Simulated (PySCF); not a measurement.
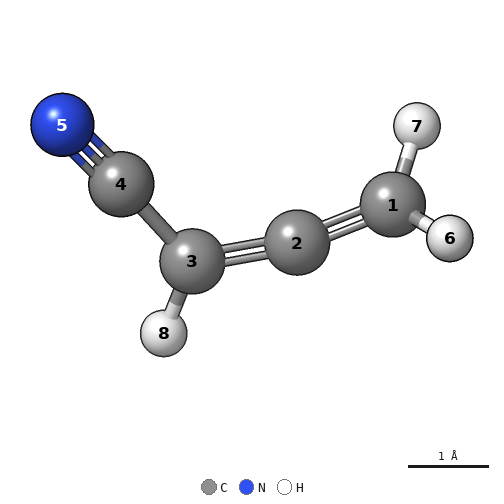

Atoms carry their numbers in the input. Geometry: a frame of a GFN2-xTB molecular-dynamics simulation, not a minimum.

Q: How are the neighbours of atom 3 arranged?

A: C3 has 3 neighbours (C2 at 1.34, C4 at 1.42, H8 at 1.11 Å); the arrangement is trigonal planar.

Q: What is the geometry at C1?

A: C1 has 3 neighbours (C2 at 1.30, H6 at 1.07, H7 at 1.11 Å); the arrangement is trigonal planar.

Q: How are the neighbours of atom 4 arranged?

A: C4 has 2 neighbours (C3 at 1.42, N5 at 1.15 Å); the arrangement is linear.

Timing: the PBE0/pcSseg-1 NMR shielding run behind this (8 atoms in its input) took 12 s (wall time) on one thread (processor not recorded).
